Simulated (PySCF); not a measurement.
**C$_{2}$H$_{7}$BO$_{3}$Si: density, localisation and related maps**

Input file:

```
{"job": {"kind": "uv", "xc": "B3LYP", "basis": "def2-SVPD", "ip": true, "dynamic": true}, "charge": 0, "multiplicity": 1}
O     -3.413439     0.371808     0.040041
B     -2.161689    -0.177248    -0.052693
O     -2.075703    -1.538722    -0.102723
C     -0.861592     0.668766    -0.102878
C      0.336767     0.073579    -0.199407
O      1.499331     0.748100    -0.262902
Si     3.035768     0.062186    -0.222405
H     -3.395002     1.331439     0.075616
H     -2.949411    -1.941802    -0.062408
H     -0.865577     1.764608    -0.065384
H      0.408944    -1.023720    -0.241512
H      3.343892    -0.441040     1.148375
H      3.107504    -1.069776    -1.193691
H      3.972051     1.150850    -0.600813
```

Command:

```sh
OMP_NUM_THREADS=1 python probes_run.py task.json out
```

Geometry: PBE0-D3(BJ)/def2-SVP.

All numbers below come from PySCF 2.14.0, B3LYP/def2-SVPD, SCF density, gas phase.

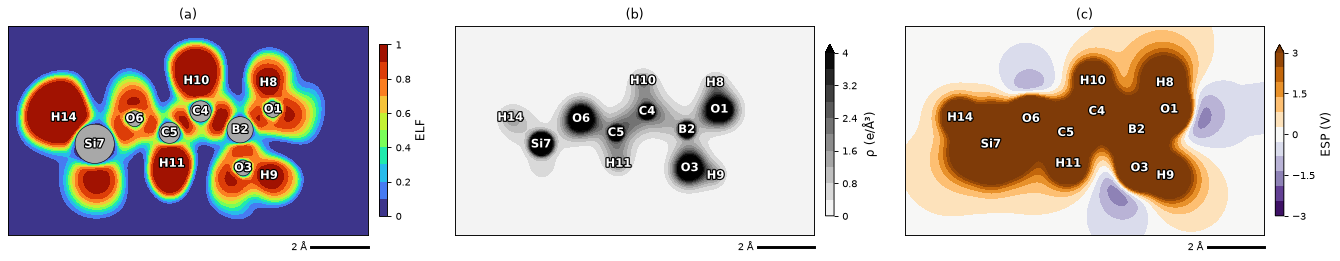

Figure 1. (a) ELF; (b) electron density; (c) molecular electrostatic potential on the plane of atoms C4, C5 and O6. Grey discs cover the atomic cores in the ELF map.

Question: What do the fields say about this system?

Answer:
- The plane passes through O, B, C, Si and H nuclei.
- C–C (1.34 Å): the density is about 2.3 e/Å³ at the midpoint; the ELF peaks at about 0.95 between the atoms; a short, multiple covalent bond.
- C–O (1.35 Å): ρ is about 2.4 e/Å³ halfway, with its minimum of 1.9 e/Å³ about 0.5 Å from C; the ELF peaks at about 0.90 between the atoms, as expected for a shared but strongly polarised pair.
- B–O (1.37 Å): ρ is about 2.1 e/Å³ halfway; the ELF peaks at about 0.90 between the atoms; a short, strongly polar bond.
- C–B (1.55 Å): the density is about 1.5 e/Å³ at the midpoint; the ELF peaks at about 1 between the atoms: a covalent bond.
- Si–O (1.68 Å): ρ is about 1 e/Å³ halfway; the ELF peaks at about 0.90 between the atoms; a polar covalent bond.
- The ELF also peaks beside O3, O1 and O6, away from the bonds: lone-pair regions.
- In this plane, outside the dense part of the molecule, the potential is most negative (−1.7 V) near O3.

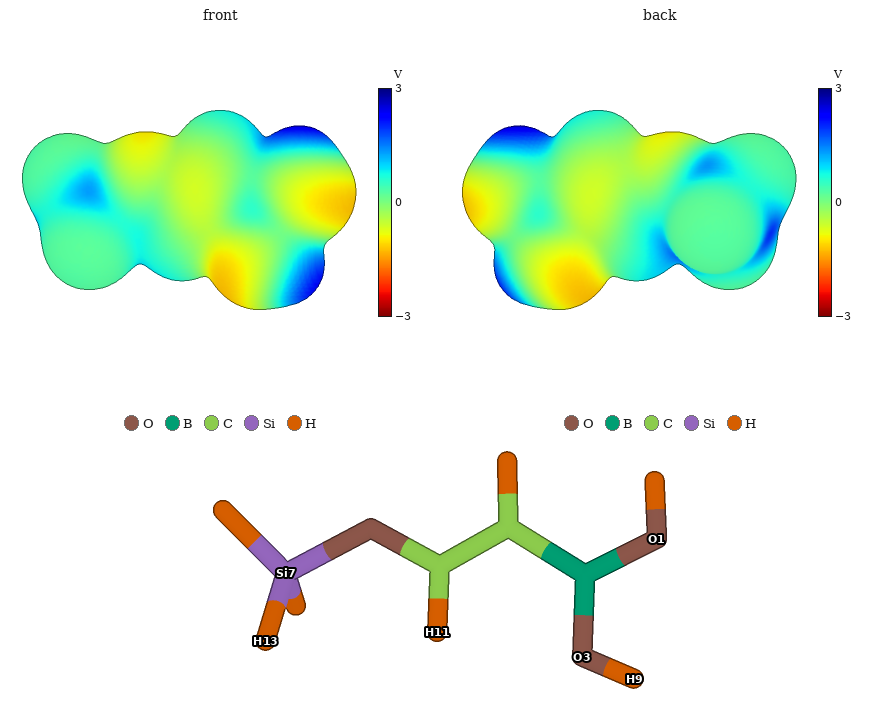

Figure 2. The electrostatic potential painted on the density surface at 0.002 e/bohr³, seen from the front and from behind; red is negative and blue positive. The bare structure is drawn below in the same view.

Question: Which sites attract a positive test charge, and which a negative one?

Answer: A positive charge is drawn to the negative regions and a negative charge to the positive ones. The most negative region (about −1.2 V, or −28 kcal/mol for a unit charge) lies over O1 and O3, the most positive (about +2.5 V, or +58 kcal/mol for a unit charge) over H8.

Timing: the TDDFT B3LYP/def2-SVPD run behind this (14 atoms in its input) took 80 s of wall time on one thread of Arm Neoverse V2, with a peak memory of 0.95 GiB. The host was shared, so the time is rough.
